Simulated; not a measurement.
HCN

Input

```
crystal:
  periodic: [false, false, false]
  atoms:
    - {symbol: H, position_ang: [0.439466, 0.791003, -0.615432]}
    - {symbol: C, position_ang: [0.010286, 0.018525, -0.014414]}
    - {symbol: N, position_ang: [-0.449752, -0.809528, 0.629845]}
basis:
  gaussian: {orbitals: def2-TZVPP}
hamiltonian: {xc: pbe0, dispersion: d4}
output: {orbitals: {seedname: orbitals}}
```

Command:

```sh
dft run in.yaml --threads 2 --pin off --events-out ev --progress --plain --max-ram 4352MiB
```

The reactant side of a reaction path; geometry: PBE0-D4/def2-TZVP.

Theory: RKS PBE0-D4/def2-TZVPP.

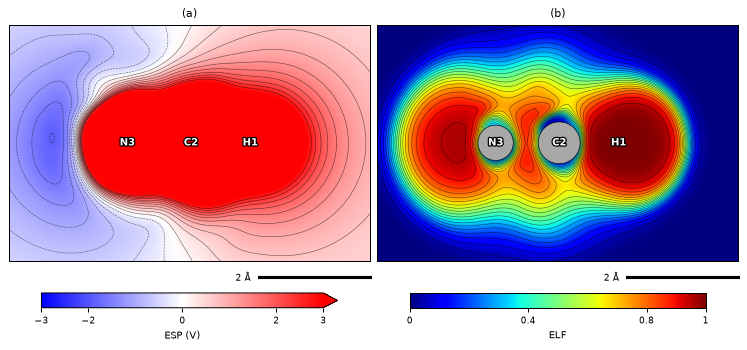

Figure 1. (a) molecular electrostatic potential; (b) ELF on a plane that holds the molecular axis. Grey discs cover the atomic cores in the ELF map.

> What do the fields say about this system?

The section cuts through H, C and N sites.
C–N (1.15 Å): the ELF peaks at about 0.85 between the atoms: a multiple bond.
C–H (1.07 Å): the ELF climbs to about 1 towards the hydrogen, as it does in any bond to H (an ordinary covalent bond to hydrogen).
The ELF also peaks beside N3, away from the bonds: lone-pair regions.
In this plane, outside the dense part of the molecule, the potential is most negative (−1.9 V) near N3.

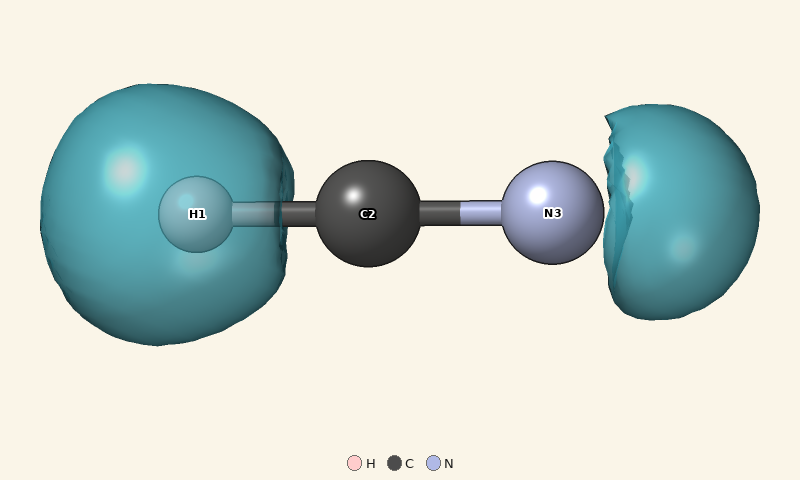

Figure 2. Isosurface of the electron localisation function at 0.9 (cyan), seen from one side. Core shells and regions of very low density are left out.

> Describe the localisation domains.

At this value the surface marks out one region around a hydrogen nucleus and one lobe on N, pointing away from the bonds (lone pairs).

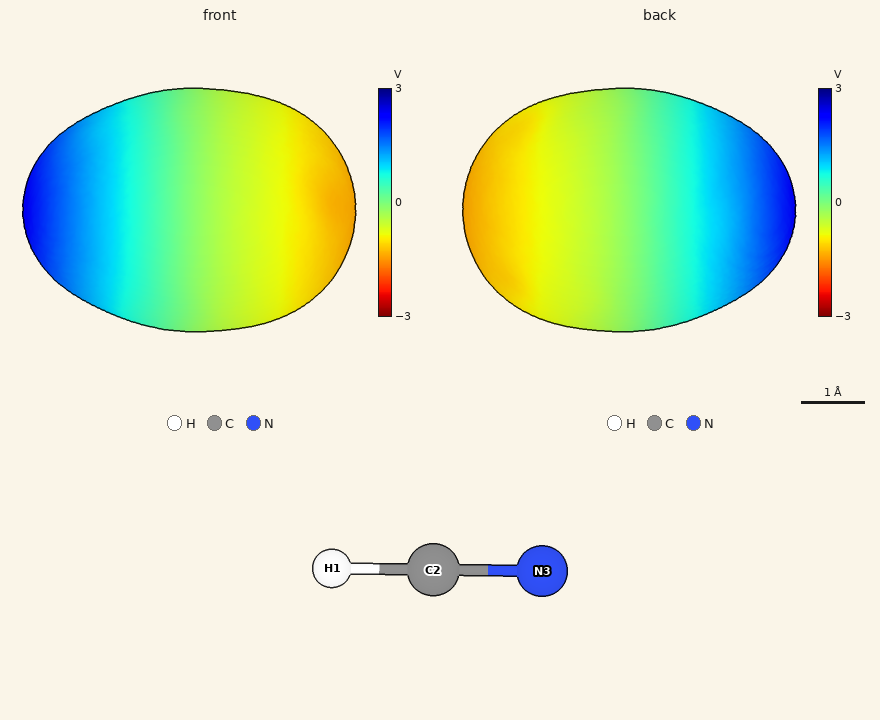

Figure 3. The molecular electrostatic potential painted on the density surface at 0.001 e/bohr³, seen from the front and from behind; the colour scale runs from red (negative) to blue (positive). The bare structure is drawn below in the same view.

> Describe the electrostatic potential map.

The most negative region (about −1.4 V, or −32 kcal/mol for a unit charge) lies over N3, the most positive (about +2.3 V, or +53 kcal/mol for a unit charge) over H1. N3 is a likely acceptor of a hydrogen bond.

Cost: the PBE0-D4/def2-TZVPP run behind this (3 atoms in its input) took 0.3 s (wall time) on 2 threads of AMD EPYC 7B13. The host was shared with other jobs. The program was a development build.
